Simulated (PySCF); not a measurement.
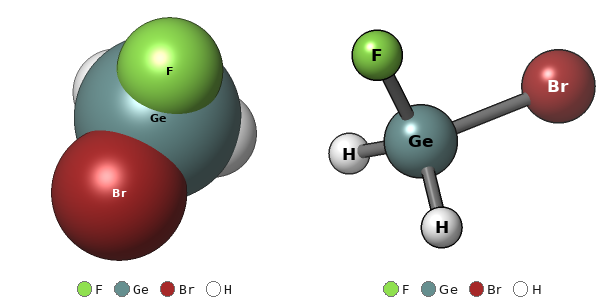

Two views of one molecule.

Computed geometry: PBE0-D3(BJ)/def2-SVP optimisation. No frequency run is at hand to confirm it as a minimum.

Q: Count the atoms of each element.

A: BrFGeH₂, 5 atoms: 1 bromine, 1 fluorine, 1 germanium and 2 hydrogen.

Q: How many atoms are distinct by symmetry?

A: 4: 1 F, 1 Ge, 1 Br, 2 H.

Q: How many bonds of each kind are drawn?

A: 2 Ge–H, 1 F–Ge, 1 Br–Ge.

Q: Write the SMILES.

A: [F][GeH2][Br]

Time and hardware: the PBE0-D3(BJ)/def2-SVP geometry optimisation behind this (5 atoms in its input) needed 17 s of wall time on one thread of Arm Neoverse V1, with a peak memory of 0.36 GiB. The host was shared, so the time is rough.
